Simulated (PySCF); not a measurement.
# Run report: GaHBr3 (charge −1), geometry relaxation

The run: geometry relaxation of GaHBr3, charge −1, SMILES [Br][GaH-]([Br])[Br]. Method and program: PBE0-D3(BJ)/ma-def2-SVP geometry optimisation, gas phase (PySCF 2.14.0).

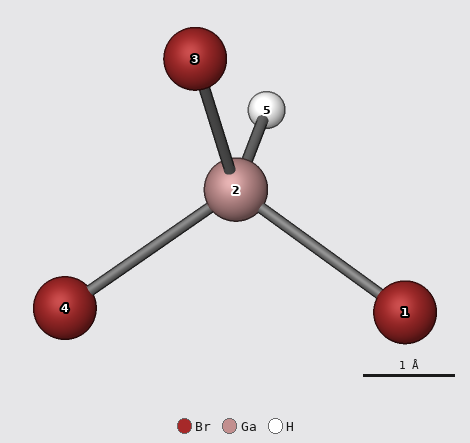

**Figure 1.** The input geometry (ball-and-stick view, seen at a tilt; atoms are numbered from 1 in the order of the input). Sticks mark near contacts. Bond lengths as drawn: Br–Ga 2.34 Å and Ga–H 1.57 Å.

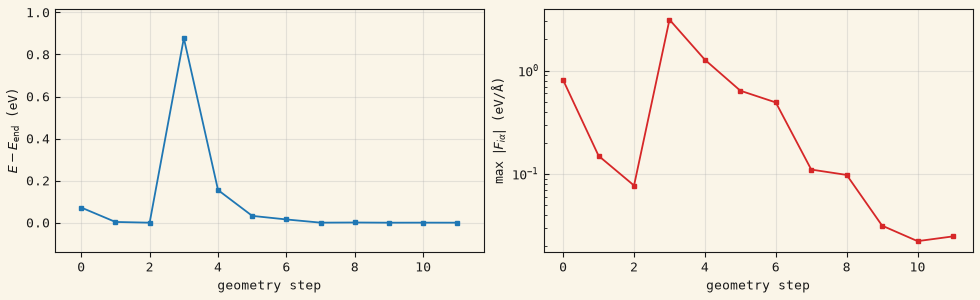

**Figure 2.** Progress of the relaxation, step by step (steps are counted from 0).

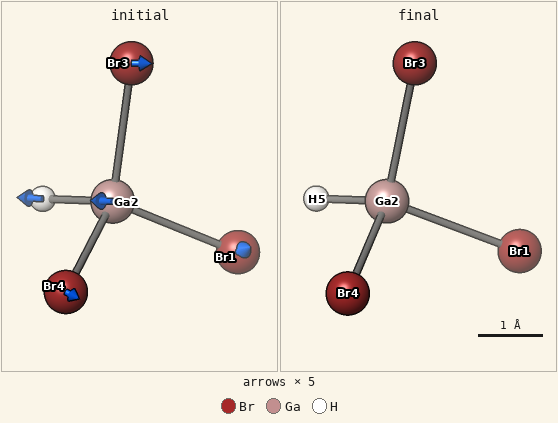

**Figure 3.** Before (left) and after (right) the relaxation, at one scale (ball-and-stick view, seen at a tilt). The blue arrows give the displacements, magnified 5 times. The largest move after the best rigid fit is that of H5, 0.100 Å. By element the largest moves are H 0.100 Å, Ga 0.095 Å, Br 0.085 Å. Distances before and after: Br1–Ga2 2.344 → 2.389 Å. Among the angles that change: Br1–Ga2–Br3 110.8° → 105.7°, Br1–Ga2–H5 107.9° → 112.5°, Br1–Ga2–Br4 111.0° → 106.9°. Over 11 geometry steps the energy falls by 0.072 eV. Largest force component: 0.81 eV/Å at the start, 0.025 eV/Å at the end. (Atoms are counted from 1 in the order of the input.)

The input that produced these results follows, with the program's output.

**The input**
```
{"job": {"xc": "PBE0", "basis": "ma-def2-SVP", "d3": "d3bj", "grid": 1, "kind": "geom"}, "charge": -1, "multiplicity": 1}
Br     0.213070    -2.240574    -0.336258
Ga     0.025942    -0.031265     0.425336
Br    -2.013166     0.911336    -0.245015
Br     1.826865     1.271494    -0.320082
H      0.061744    -0.057382     1.992706
```

The first line tells a small driver script what to run in PySCF; the rest is the geometry in Å.

Launch command:
```bash
OMP_NUM_THREADS=1 python <driver script> task.json out
```

**The program's output**
```
step   0  E = -9645.88309960  max force = 0.015725
step   1  E = -9645.88561836  max force = 0.002906
step   2  E = -9645.88574620  max force = 0.001500
step   3  E = -9645.85348183  max force = 0.060524
step   4  E = -9645.88004222  max force = 0.024736
step   5  E = -9645.88455644  max force = 0.012413
step   6  E = -9645.88518168  max force = 0.009556
step   7  E = -9645.88574057  max force = 0.002140
step   8  E = -9645.88571364  max force = 0.001898
step   9  E = -9645.88574702  max force = 0.000612
step  10  E = -9645.88573930  max force = 0.000434
step  11  E = -9645.88574495  max force = 0.000483
optimisation converged
```

**Trajectory as extended XYZ (Å, eV, eV/Å), 12 frames, from step=0 to step=11**
```
5
Properties=species:S:1:pos:R:3:forces:R:3 step=0 energy=-262477.84853
Br    0.2131   -2.2406   -0.3363   -0.0091  -0.4277  -0.3291
Ga    0.0259   -0.0313    0.4253    0.0367  -0.0166   0.8086
Br   -2.0132    0.9113   -0.2450   -0.4200   0.1524  -0.3128
Br    1.8269    1.2715   -0.3201    0.3781   0.2936  -0.3250
H     0.0617   -0.0574    1.9927    0.0143  -0.0017   0.1583
5
Properties=species:S:1:pos:R:3:forces:R:3 step=1 energy=-262477.91707
Br    0.1896   -2.2385   -0.4095   -0.0009   0.1019   0.0599
Ga    0.0374   -0.0301    0.5222   -0.0192   0.0029  -0.1494
Br   -2.0341    0.8777   -0.2879    0.0984  -0.0330   0.0423
Br    1.8226    1.3007   -0.3875   -0.0803  -0.0804   0.0160
H     0.0971   -0.0608    2.0890    0.0020   0.0087   0.0312
5
Properties=species:S:1:pos:R:3:forces:R:3 step=2 energy=-262477.92055
Br    0.1630   -2.2531   -0.3432   -0.0181   0.0394   0.0288
Ga    0.0367   -0.0261    0.5202    0.0141   0.0330  -0.0132
Br   -2.0247    0.8874   -0.2830    0.0207  -0.0063   0.0105
Br    1.8173    1.2472   -0.4595   -0.0169  -0.0771  -0.0028
H     0.1203   -0.0058    2.0905    0.0001   0.0110  -0.0233
5
Properties=species:S:1:pos:R:3:forces:R:3 step=3 energy=-262477.04259
Br   -0.2371   -2.0294    1.0337   -0.7964  -3.1123   1.2935
Ga    0.0202    0.0616    0.4827    1.9315   2.4651   2.1025
Br   -1.7419    1.0810   -0.3581   -2.3691   1.1827  -0.8563
Br    1.3367   -0.2644   -1.3022    1.6362   0.0181  -1.9874
H     0.7339    1.0103    1.6491   -0.4022  -0.5537  -0.5523
5
Properties=species:S:1:pos:R:3:forces:R:3 step=4 energy=-262477.76533
Br   -0.0875   -2.2641    0.2763   -0.2140  -1.2021   0.0055
Ga    0.0277    0.0145    0.5021    0.5413   0.6162   1.2720
Br   -1.8957    1.0156   -0.2785   -0.9080   0.3651  -0.3395
Br    1.7078    0.6023   -0.9908    0.6764   0.3919  -0.5147
H     0.3600    0.4844    2.0097   -0.0958  -0.1711  -0.4233
5
Properties=species:S:1:pos:R:3:forces:R:3 step=5 energy=-262477.88817
Br    0.0294   -2.2746   -0.0724   -0.0541  -0.5197  -0.1200
Ga    0.0314   -0.0053    0.5113    0.1813   0.1777   0.6383
Br   -1.9613    0.9627   -0.2711   -0.4114   0.1503  -0.1691
Br    1.7992    0.9536   -0.7216    0.3176   0.2343  -0.1155
H     0.2139    0.2142    2.0771   -0.0334  -0.0426  -0.2337
5
Properties=species:S:1:pos:R:3:forces:R:3 step=6 energy=-262477.90518
Br    0.0334   -2.3042   -0.0608   -0.0233  -0.3166  -0.1034
Ga    0.0377   -0.0158    0.5083    0.1560   0.1750   0.4914
Br   -1.9651    0.9567   -0.2737   -0.3297   0.0867  -0.1359
Br    1.7884    1.0080   -0.7223    0.2210   0.1015  -0.0391
H     0.2181    0.2058    2.0717   -0.0240  -0.0466  -0.2131
5
Properties=species:S:1:pos:R:3:forces:R:3 step=7 energy=-262477.92039
Br    0.1247   -2.2677   -0.2818   -0.0206   0.0506  -0.0235
Ga    0.0424   -0.0112    0.5088   -0.0276  -0.0796   0.0059
Br   -2.0230    0.9208   -0.2409   -0.0348   0.0139  -0.0550
Br    1.8274    1.1805   -0.5245    0.0448  -0.0258  -0.0373
H     0.1400    0.0260    2.0693    0.0382   0.0410   0.1100
5
Properties=species:S:1:pos:R:3:forces:R:3 step=8 energy=-262477.91966
Br    0.1744   -2.2983   -0.1502   -0.0364   0.0328   0.0061
Ga    0.0413   -0.0069    0.5216    0.0213   0.0720  -0.0682
Br   -2.0913    0.7983   -0.2283    0.0976  -0.0528   0.0623
Br    1.7402    1.1715   -0.7011   -0.0392  -0.0284   0.0539
H     0.2438    0.1909    2.0704   -0.0433  -0.0236  -0.0541
5
Properties=species:S:1:pos:R:3:forces:R:3 step=9 energy=-262477.92057
Br    0.1413   -2.2654   -0.2574   -0.0115   0.0192   0.0062
Ga    0.0448   -0.0078    0.5190   -0.0122  -0.0108  -0.0007
Br   -2.0560    0.8443   -0.2404    0.0151   0.0171   0.0025
Br    1.8004    1.1854   -0.5800    0.0038  -0.0315   0.0081
H     0.1800    0.0946    2.0815    0.0047   0.0060  -0.0161
5
Properties=species:S:1:pos:R:3:forces:R:3 step=10 energy=-262477.92036
Br    0.1407   -2.2611   -0.2673   -0.0176  -0.0003   0.0057
Ga    0.0422   -0.0091    0.5189   -0.0021  -0.0077  -0.0077
Br   -2.0539    0.8516   -0.2387    0.0012   0.0223  -0.0088
Br    1.8057    1.1794   -0.5687    0.0131  -0.0185  -0.0049
H     0.1755    0.0896    2.0797    0.0054   0.0042   0.0157
5
Properties=species:S:1:pos:R:3:forces:R:3 step=11 energy=-262477.92051
Br    0.1429   -2.2643   -0.2580   -0.0155   0.0107   0.0050
Ga    0.0436   -0.0079    0.5190   -0.0082  -0.0089  -0.0061
Br   -2.0568    0.8448   -0.2394    0.0125   0.0177  -0.0001
Br    1.8007    1.1826   -0.5792    0.0075  -0.0248   0.0041
H     0.1801    0.0959    2.0804    0.0036   0.0053  -0.0029
```

**Results in brief**

```tsv
quantity	value
outcome	converged
total energy	−9645.885745 hartree
hardware	1 CPU thread, shared host
wall time	3.5 min
peak memory	0.74 GiB
```

Hardware used: one thread of Arm Neoverse V1. The machine was shared with other jobs.
